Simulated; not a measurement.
# Single-point calculation, with input and output: Rb₆CuAs₃

The run: single-point calculation of Rb₆CuAs₃ (Pm-3m, 10 atoms in the cell). Method and program: DFT PBE, scalar-relativistic, plane waves, PAW, no spin polarisation.

The structure was made by a generator, so it may or may not be a known phase. Figures and captions count atoms from 1; the log counts them from 0 in places.

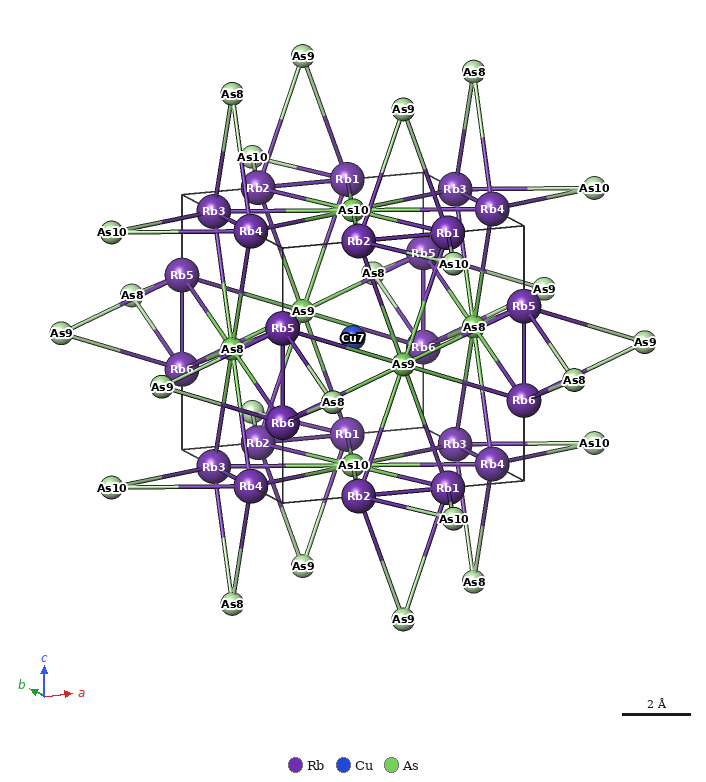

Fig. 1: The structure as given in the input (ball-and-stick view of the cell of the calculation, seen slightly off an axis; neighbours outside the cell are drawn fainter; atoms are numbered from 1 in the order of the input). An atom can appear more than once, as a periodic image.

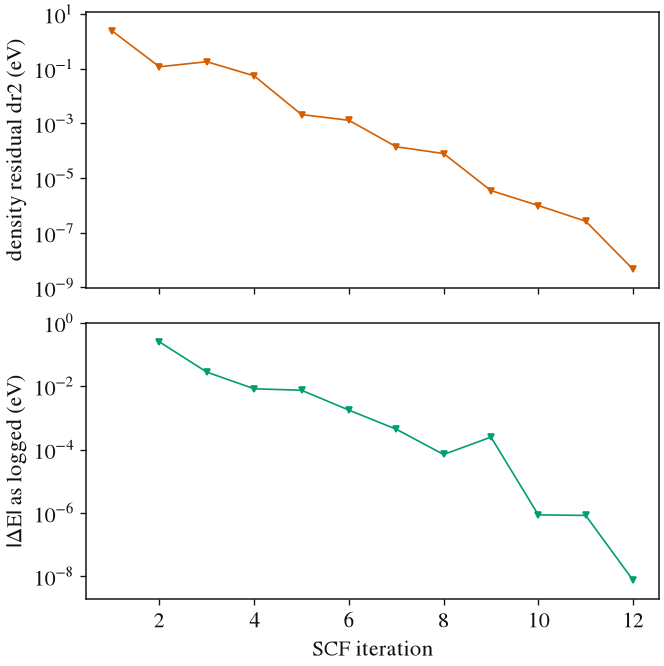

Fig. 2: Convergence of the self-consistent field: density residual dr2 and size of the energy change against the SCF iteration. The residual falls almost steadily, with no more than small rises.

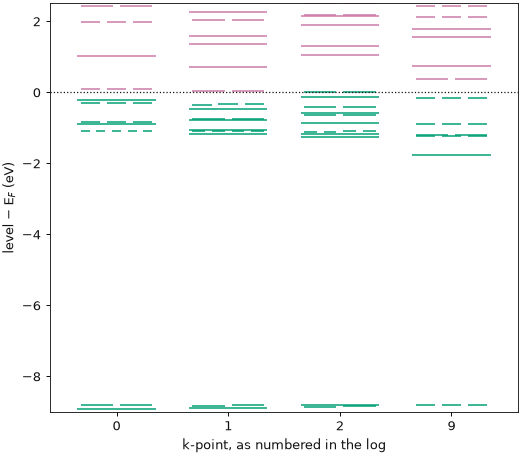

Fig. 3: Kohn–Sham levels near the Fermi level (dotted) at the few k-points that the log prints; levels within 0.02 eV of each other stand side by side. The system is metallic on the full mesh.

These pictures come from the run below.

Input file
```yaml
crystal:
  lattice:
    - [7.7059864044, 0.0, 0.0]
    - [0.0, 7.7059864044, 0.0]
    - [0.0, 0.0, 7.7059864044]
  atoms:
    - { symbol: Rb, position: [0.6847075777, 0.0, 0.0] }
    - { symbol: Rb, position: [0.3152924223, 0.0, 0.0] }
    - { symbol: Rb, position: [0.0, 0.6847075777, 0.0] }
    - { symbol: Rb, position: [0.0, 0.3152924223, 0.0] }
    - { symbol: Rb, position: [0.0, 0.0, 0.6847075777] }
    - { symbol: Rb, position: [0.0, 0.0, 0.3152924223] }
    - { symbol: Cu, position: [0.5, 0.5, 0.5] }
    - { symbol: As, position: [0.0, 0.5, 0.5] }
    - { symbol: As, position: [0.5, 0.0, 0.5] }
    - { symbol: As, position: [0.5, 0.5, 0.0] }
basis:
  ecutwfc: 420
kpoints:
  mp_grid: { grid: [4, 4, 4] }
hamiltonian:
  xc: pbe
scf:
  occupations: { method: gaussian, width: 0.2 }
  lower_state_search: "off"
output:
  forces: true
  stress: true
  eigenvalues: true
```

Launched with:
```bash
dft run input.yaml --threads 1 --pin off --max-ram 2560MiB --backend cpu --events-out ev --progress --plain --runs-dir out
```

Output
```
Engine: dft, x86_64-unknown-linux-gnu
Pseudopotentials: kind: paw
Pseudopotential: Rb, paw, valence charge 9, recommended cutoff 420 eV (normal), Rb.paw
Pseudopotential: Cu, paw, valence charge 19, recommended cutoff 420 eV (normal), Cu.paw
Pseudopotential: As, paw, valence charge 15, recommended cutoff 420 eV (normal), As.paw
Functional definition: PBE
  parameter kappa = 0.804
  parameter beta = 0.06672455060314922
  exchange = pbe_x(kappa = kappa, mu = beta*pi^2/3)
  correlation = pbe_c(beta = beta)
Crystal: 10 atoms, lattice volume = 457.599 Å³
Basis set: ecut = 420 eV, 8925 PW (Γ), exchange–correlation on 108×108×108 points (8 copies of the dense FFT grid, shifted against one another)
Bands: 71, of which v1, the nominal top of the filled ones, is band 59 counted from 1 (58 counted from 0)
Symmetry: 48 space group operations
Space group: Pm-3m (ITA 221), of the structure as read, at distance tolerance 7.7e-5 Å
k-points: 10 of 64
Non-local potential: Rb, projectors of the file, l = 0: 3, l = 1: 2, l = 2: 2
Non-local potential: Cu, projectors of the file, l = 0: 3, l = 1: 2, l = 2: 3, l = 3: 1
Non-local potential: As, projectors of the file, l = 0: 2, l = 1: 2, l = 2: 3, l = 3: 1
PAW form: soft (Blöchl's): semilocal exchange-correlation on the pseudo side does not see the compensation charge
PAW one-centre angular grid: Rb, 110 points (default); XC on 64 Gauss nodes
PAW one-centre angular grid: Cu, 590 points (default); XC on 64 Gauss nodes
PAW one-centre angular grid: As, 590 points (default); XC on 64 Gauss nodes
Initial density: superposition of atomic densities (neutral atoms: chi_scale 0, normalization atom), corrected by the library's trained network
Initial wavefunctions: pseudopotential atomic-orbital guess
Functional: x = pbe(κ = 0.804, μ = 0.2195149727645171), c = pbe(β = 0.06672455060314922)
SCF iter   1: F=—  HF=-40788.052003 eV  |F-HF|=—  |Δ(HF+E_count)|=         —  Δρ=1.13e-2  dr2=2.42e0  ethr=1.77e-3  ⟨swp⟩=10.2  Hψ=3077  notcnv=0
preconditioner: auto → LDOS  [metal: Δε(μ)=0.047 eV  Ē_g=9.349 eV  σ=0.200 eV  W_gap=0.13  n_scr=80 (ndim 8)  ℏωp=13.7 eV  f_vac=0.050  D(μ)=7.75/eV (n_scr^D=32)  β→1.0]
SCF iter   2: F=—  HF=-40787.800956 eV  |F-HF|=—  |Δ(HF+E_count)|=   2.51e-1  Δρ=4.72e-3  dr2=1.18e-1  ethr=1.77e-3  ⟨swp⟩=2.0  Hψ=907  notcnv=0  defer=14
SCF iter   3: F=—  HF=-40787.828867 eV  |F-HF|=—  |Δ(HF+E_count)|=   2.79e-2  Δρ=5.43e-3  dr2=1.81e-1  ethr=1.00e-4  ⟨swp⟩=2.0  Hψ=1274  notcnv=0  defer=14
SCF iter   4: F=—  HF=-40787.820570 eV  |F-HF|=—  |Δ(HF+E_count)|=   8.30e-3  Δρ=4.01e-3  dr2=5.50e-2  ethr=1.00e-4  ⟨swp⟩=2.0  Hψ=1356  notcnv=0  defer=3
SCF iter   5: F=—  HF=-40787.813099 eV  |F-HF|=—  |Δ(HF+E_count)|=   7.47e-3  Δρ=6.76e-4  dr2=2.11e-3  ethr=4.66e-5  ⟨swp⟩=2.0  Hψ=1208  notcnv=0  defer=3
SCF iter   6: F=—  HF=-40787.814860 eV  |F-HF|=—  |Δ(HF+E_count)|=   1.76e-3  Δρ=5.76e-4  dr2=1.30e-3  ethr=1.79e-6  ⟨swp⟩=2.0  Hψ=1262  notcnv=0  defer=3
SCF iter   7: F=—  HF=-40787.815299 eV  |F-HF|=—  |Δ(HF+E_count)|=   4.40e-4  Δρ=1.33e-4  dr2=1.40e-4  ethr=1.10e-6  ⟨swp⟩=2.0  Hψ=979  notcnv=0  defer=3
SCF iter   8: F=—  HF=-40787.815369 eV  |F-HF|=—  |Δ(HF+E_count)|=   7.00e-5  Δρ=1.49e-4  dr2=7.89e-5  ethr=1.19e-7  ⟨swp⟩=2.0  Hψ=1242  notcnv=0  defer=3
SCF iter   9: F=—  HF=-40787.815617 eV  |F-HF|=—  |Δ(HF+E_count)|=   2.48e-4  Δρ=2.42e-5  dr2=3.50e-6  ethr=6.68e-8  ⟨swp⟩=2.0  Hψ=929  notcnv=0  defer=4
SCF iter  10: F=—  HF=-40787.815618 eV  |F-HF|=—  |Δ(HF+E_count)|=   8.70e-7  Δρ=1.57e-5  dr2=9.91e-7  ethr=2.96e-9  ⟨swp⟩=2.0  Hψ=1238  notcnv=0  defer=4
SCF iter  11: F=—  HF=-40787.815619 eV  |F-HF|=—  |Δ(HF+E_count)|=   8.37e-7  Δρ=9.29e-6  dr2=2.65e-7  ethr=8.40e-10  ⟨swp⟩=2.0  Hψ=973  notcnv=0  defer=4
SCF iter  12: F=-40787.815619 eV  HF=-40787.815619 eV  |F-HF|=1.96e-9  |Δ(HF+E_count)|=   7.52e-9  Δρ=9.66e-7  dr2=4.61e-9  ethr=8.47e-11  ⟨swp⟩=12.4  Hψ=3013  notcnv=0
SCF 1 converged in 12 iterations: F = -40787.815619 eV  dr2 = 4.61e-9
  greatest PAW one-centre occupation: 1.000 electrons in one spin orbital (limit 2), on the Cu atom at site 6 (counted from 0), in its partial waves of l = 0
SCF converged after 12 iterations
Free energy (F): -40787.815619 eV
Harris-Foulkes:  -40787.815619 eV  (|F-HF|=1.96e-9)
Internal energy: -40787.594278 eV  (E = F + TS)
E sigma→0 (E₀):  -40787.704948 eV
Entropy (-TS):   -0.221341 eV (-22.134 meV/atom)
Fermi energy:    3.869611 eV
--- Per-component energies (eV) ---
  E_band       = -2120.100381
  E_kinetic    = 1755.810685
  E_local      = -17138.632456  (includes V_loc(G=0)·N_el)
  E_nonlocal   = -562.959113
  E_hartree    = 7496.098588
  E_xc         = -1098.939664
  E_vxc        = -1158.719451  (∫ρ·V_xc dr)
  E_paw        = -22892.564602  (= ΣΔE_a)
  E_vpaw       = -7.803852  (= ΣTr[D̂ρ^β])
  E_aug_tail   = 0.000296  (compensation charges beyond the density's cutoff)
  E_ewald      = -8346.408012
  E_smearing   = -0.221341  (= −TS)
  E_closure    = -0.000000  (closes the sum)
  Σ components = -40787.815619   (vs F -40787.815619, Δ=0.00e0)
--- Forces (eV/Å), atoms counted from 1 ---
  atom   1  Rb    -0.00884676    -0.00000000     0.00000000
  atom   2  Rb     0.00884676     0.00000000     0.00000000
  atom   3  Rb     0.00000000    -0.00884676     0.00000000
  atom   4  Rb    -0.00000000     0.00884676     0.00000000
  atom   5  Rb     0.00000000    -0.00000000    -0.00884676
  atom   6  Rb     0.00000000     0.00000000     0.00884676
  atom   7  Cu     0.00000000    -0.00000000     0.00000000
  atom   8  As     0.00000000    -0.00000000     0.00000000
  atom   9  As     0.00000000    -0.00000000     0.00000000
  atom  10  As     0.00000000     0.00000000     0.00000000
  max |Σ_I F_I| component: 5.15e-18 eV/Å
--- Stress (GPa, compression-positive) ---
        0.068101      -0.000000       0.000000
       -0.000000       0.068101       0.000000
        0.000000       0.000000       0.068101
  P = ⅓ Tr σ = 0.0681 GPa (0.681 kbar)
--- Band table (eV; the first three rows and the last of 10) ---
  k-point 0: bands = ["-106.9922", "-64.4160", "-64.4160", "-64.4160", "-30.8847", "-30.8847", "-30.8847", "-30.8268", "-30.8268", "-30.8268", "-30.8268", "-30.8268", "-30.8268", "-30.6528", "-30.6528", "-30.6528", "-30.6527", "-30.6527", "-30.6527", "-25.6876", "-25.4855", "-25.4855", "-25.1948", "-25.1948", "-25.1948", "-11.3533", "-10.3532", "-10.3532", "-9.7869", "-9.7869", "-9.7869", "-9.5924", "-9.5924", "-9.5924", "-9.4629", "-9.4629", "-9.4629", "-8.8373", "-8.8373", "-8.8373", "-8.5827", "-8.5827", "-8.5827", "-5.0387", "-4.9444", "-4.9444", "2.7773", "2.7773", "2.7832", "2.7832", "2.7832", "2.9933", "3.0416", "3.0416", "3.0416", "3.5720", "3.5720", "3.5720", "3.6638", "3.9768", "3.9768", "3.9768", "4.8996", "5.8451", "5.8451", "5.8451", "6.3018", "6.3018", "6.4333", "6.4333", "6.4333"]
  k-point 1: bands = ["-106.9922", "-64.4160", "-64.4160", "-64.4160", "-30.8847", "-30.8847", "-30.8847", "-30.8268", "-30.8268", "-30.8268", "-30.8268", "-30.8268", "-30.8268", "-30.6528", "-30.6528", "-30.6528", "-30.6527", "-30.6527", "-30.6527", "-25.6696", "-25.5149", "-25.4855", "-25.1948", "-25.1948", "-25.1834", "-11.2709", "-10.5632", "-10.3531", "-9.7837", "-9.7837", "-9.6648", "-9.6648", "-9.6319", "-9.5923", "-9.4642", "-9.3525", "-9.3525", "-8.9015", "-8.9015", "-8.8373", "-8.6186", "-8.5597", "-8.5597", "-5.0194", "-4.9527", "-4.9365", "2.6894", "2.7720", "2.7720", "2.7773", "2.7830", "2.8231", "3.0909", "3.1156", "3.1156", "3.4140", "3.5240", "3.5439", "3.5439", "3.9132", "3.9132", "4.5915", "5.2449", "5.4458", "5.9177", "5.9177", "6.1468", "6.4603", "6.4603", "6.5065", "6.7961"]
  k-point 2: bands = ["-106.9922", "-64.4160", "-64.4160", "-64.4160", "-30.8847", "-30.8847", "-30.8847", "-30.8268", "-30.8268", "-30.8268", "-30.8268", "-30.8268", "-30.8268", "-30.6528", "-30.6528", "-30.6528", "-30.6527", "-30.6527", "-30.6527", "-25.6427", "-25.5521", "-25.4855", "-25.1948", "-25.1948", "-25.1732", "-11.1363", "-10.7846", "-10.3531", "-9.7781", "-9.7781", "-9.7093", "-9.7093", "-9.5923", "-9.5133", "-9.4656", "-9.2531", "-9.2531", "-8.9800", "-8.9800", "-8.8373", "-8.6586", "-8.5417", "-8.5417", "-4.9871", "-4.9741", "-4.9284", "2.6127", "2.7090", "2.7633", "2.7633", "2.7773", "2.7828", "3.0090", "3.2236", "3.2236", "3.2789", "3.4641", "3.4641", "3.7396", "3.8690", "3.8690", "4.9193", "5.1917", "5.7757", "6.0197", "6.0466", "6.0466", "6.3755", "6.3755", "6.5648", "7.0199"]
  k-point 9: bands = ["-106.9922", "-64.4160", "-64.4160", "-64.4160", "-30.8847", "-30.8847", "-30.8847", "-30.8268", "-30.8268", "-30.8268", "-30.8268", "-30.8268", "-30.8268", "-30.6528", "-30.6528", "-30.6528", "-30.6527", "-30.6527", "-30.6527", "-25.5521", "-25.5521", "-25.5521", "-25.3454", "-25.1207", "-25.1207", "-10.7673", "-10.7673", "-10.7673", "-9.8989", "-9.8989", "-9.8989", "-9.6429", "-9.2067", "-9.2067", "-9.2067", "-9.1907", "-9.1907", "-9.1907", "-9.1289", "-9.1289", "-9.1289", "-8.3334", "-8.3334", "-4.9444", "-4.9444", "-4.9444", "2.1052", "2.6499", "2.6499", "2.6499", "2.6799", "2.6799", "2.9814", "2.9814", "2.9814", "3.7018", "3.7018", "3.7018", "4.2463", "4.2463", "4.6192", "5.4405", "5.6540", "5.9809", "5.9809", "5.9809", "6.2952", "6.2952", "6.2952", "6.5703", "6.5703"]
```

Key numbers

- outcome: converged
- space group (tolerance 0.01 Å): Pm-3m (221)
- electrons treated: 118
- free energy: −40787.8156 eV
- Fermi energy: 3.870 eV
- gap on the k-point mesh: none (metallic)
- pressure: 0.07 GPa
- largest force (length of the vector): 0.009 eV/Å
- hardware: 1 thread of INTEL XEON PLATINUM @ 2.30GHz (Emerald Rapids), 24 GiB of memory available, shared host
- wall time: 16 s
- peak memory: 0.78 GiB
